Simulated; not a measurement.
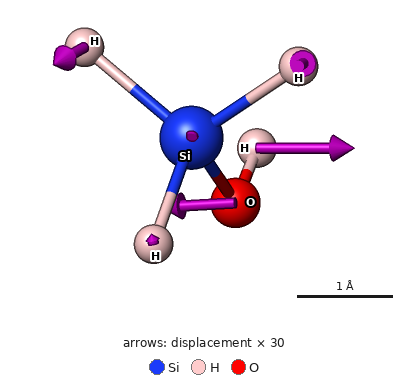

A relaxation of SiH4O. The starting structure is drawn; purple arrows show the displacements, 30 times their true length. The two geometries are superimposed by the best rigid fit.

Style: ball-and-stick. Shown from a free direction.

It is one of the separated products of a reaction.

These are results of RKS PBE0-D4/def2-TZVP, not measurements. Set-up: force threshold 0.005 eV/Å; at most 200 steps.

Q: What happened in the run?

A: After 4 geometry steps the energy has fallen by 0.13 kJ/mol. The largest force component goes from 0.16 to 0.001 eV/Å. An H atom moves most after the best rigid fit: 0.037 Å. By element the largest moves are H 0.037 Å, O 0.029 Å, Si 0.003 Å. Cost: 3 s on 4 threads of Arm Neoverse V1 (shared host).
